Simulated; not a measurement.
## Electronic structure of H₆Si₂···H₂O in real space

```xyz
11

Si   -0.1702    0.3845   -0.2177
H    -0.3501    0.6393    1.2309
H     1.2738    0.3248   -0.5438
H    -0.7544    1.5376   -0.9543
Si   -1.2716   -1.6117   -0.8696
H    -1.9982   -2.2217    0.2721
H    -2.2712   -1.3287   -1.9337
H    -0.3124   -2.6047   -1.4142
O     0.9405   -2.1357    1.3705
H     1.4347   -2.8697    1.0366
H     0.5121   -2.4488    2.1536
```

These are results of RHF/def2-SVP, not measurements.

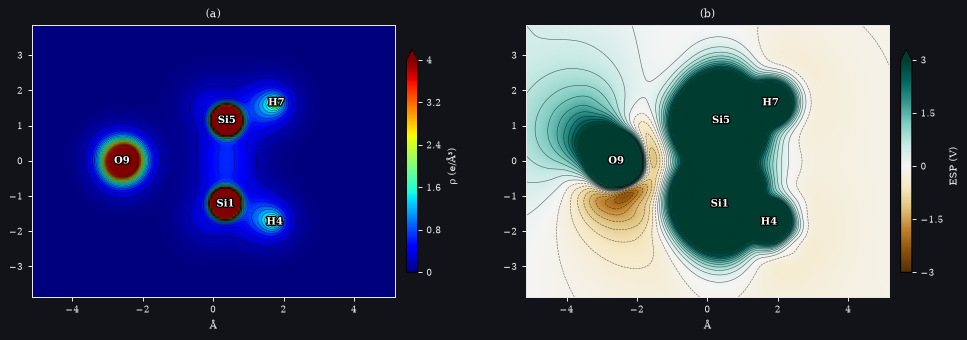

Figure 1. (a) electron density; (b) molecular electrostatic potential on the plane of atoms Si1, Si5 and H7.

### What does the map show?

Atoms in the plane: Si, H and O.
Si1···O9 (3.18 Å): the density falls to about 0.05 e/Å³ on the way: a weak contact between the two molecules.
Si–Si (2.37 Å): ρ is about 0.66 e/Å³ halfway.
Si–H (1.49 Å): ρ is about 0.76 e/Å³ halfway.
Outside the dense part of the complex the potential is most negative (−2.2 V) near O9.

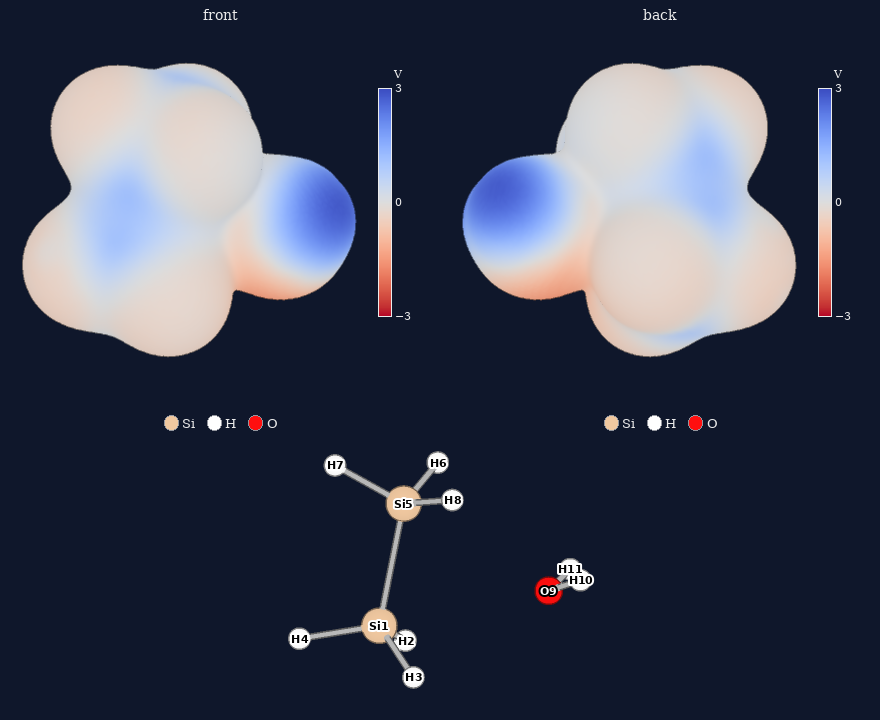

Figure 2. The molecular electrostatic potential painted on the density surface at 0.002 e/bohr³, seen from the front and from behind; red is negative and blue positive. The bare structure is drawn below in the same view.

### Where is the surface potential most negative and most positive?

The most negative region (about −1.4 V) lies over O9, the most positive (about +2.7 V) over H10 and H11. O9 is a likely acceptor of a hydrogen bond.

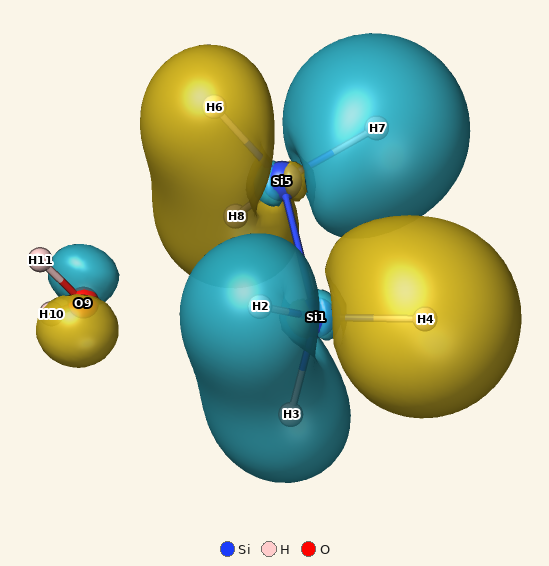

Figure 3. The HOMO−1 at ±0.06 Å⁻³ᐟ² (yellow and cyan are the two phases), seen at an oblique angle.

### Where does this orbital lie, and at what energy?

It lies mainly on Si1 (about 20 %), H4 (about 20 %), Si5 (about 20 %) and H7 (about 15 %). Its energy is −12.36 eV.

Time and hardware: the run behind this (11 atoms in its input) took 35 s of wall time on one thread of Arm Neoverse V1, with a peak memory of 0.16 GiB. Launch command: `dft run input.yaml --threads 1 --pin off --max-ram 2048MiB --backend cpu --events-out ev --progress --plain --runs-dir out`. The host was shared, so the time is rough. The program was a development build.
